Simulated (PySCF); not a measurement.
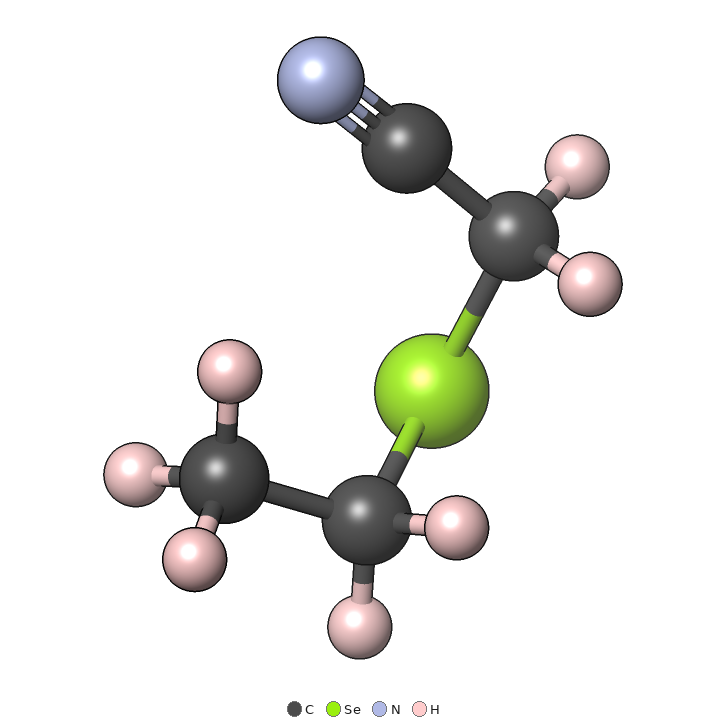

Multiple sticks mark multiple bonds (one Kekulé form).

Computed geometry: PBE0-D3(BJ)/def2-SVP optimisation. No frequency run is at hand to confirm it as a minimum.

What does the picture show?

It has 13 atoms: 4 carbon, 7 hydrogen, 1 nitrogen and 1 selenium (C4H7NSe). Its SMILES string is `CC[Se]CC#N`. It has no ring. Among its groups: nitrile. This geometry has C1 symmetry. Coordination: 3 C tetrahedral; 1 Se bent; 1 C linear.

The PBE0-D3(BJ)/def2-SVP geometry optimisation behind this (13 atoms in its input) took 74 s on one thread (processor not recorded).
